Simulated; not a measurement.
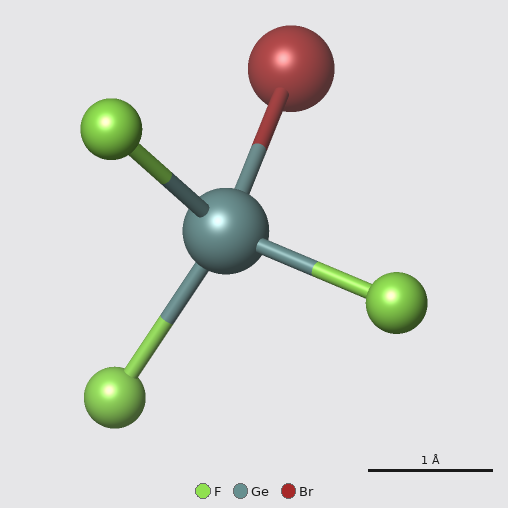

Starting geometry of the run.

Input:

```yaml
crystal:
  periodic: [false, false, false]
  atoms:
    - {symbol: F, position_ang: [1.157451, -0.815639, 1.005995]}
    - {symbol: Ge, position_ang: [-0.018792, -0.062897, 0.035098]}
    - {symbol: F, position_ang: [-0.816710, -1.290060, -0.831040]}
    - {symbol: F, position_ang: [-1.161239, 0.638672, 1.081719]}
    - {symbol: Br, position_ang: [0.889190, 1.456323, -1.333272]}
basis:
  gaussian: {orbitals: def2-SVP}
hamiltonian: {xc: {name: BLYP}}
md: {timestep: 0.5 fs, n_steps: 30, ensemble: nvt_langevin, temperature: 500, initial_velocities: maxwell_boltzmann, friction: 0.01, seed: 6}
```

Command:

```sh
dft run in.yaml --threads 4 --pin off --events-out ev --progress --plain --max-ram 10444MiB
```

Output (its end):

```
mean field -134698.56559182 eV, -4950.0809835323 hartree, gradient 3.6e-5 eV, S^2 0.000000; 1 other end points of the search recorded, 0 dependent functions left out
the calculation of the forces begins
reference -134698.56587019 eV, -4950.0809937624 hartree; 47, 47 occupied and 59, 59 virtual orbitals, 1140 factors
md step    30: t =    15.00 fs  T =   485.5 K  F+E_penalty+E_count = -134698.56559182 eV  E_kin = 0.313810 eV  (28 SCF iters)
Total energy: -134698.56587019 eV, -4950.0809937624 hartree
Atom 0 at     1.185687    -0.864255     0.989631 Å, force     0.439265    -0.155378     0.461882 eV/Å
Atom 1 at     0.024609    -0.055875     0.018877 Å, force    -1.953904    -0.977312     0.651113 eV/Å
Atom 2 at    -0.841319    -1.358288    -0.775943 Å, force     0.288079     0.340994     0.030401 eV/Å
Atom 3 at    -1.218931     0.698527     1.008858 Å, force     0.511203    -0.254515    -0.106979 eV/Å
Atom 4 at     0.884912     1.461568    -1.312168 Å, force     0.715357     1.046211    -1.036418 eV/Å
Dipole moment:     0.245013     0.295224    -0.238999 e Å
```

The run converged.

Time and hardware: the run behind this (5 atoms in its input) took 29 s (wall time) on 4 threads of Arm Neoverse V1. The host was shared, so the time is rough. The program was a development build.
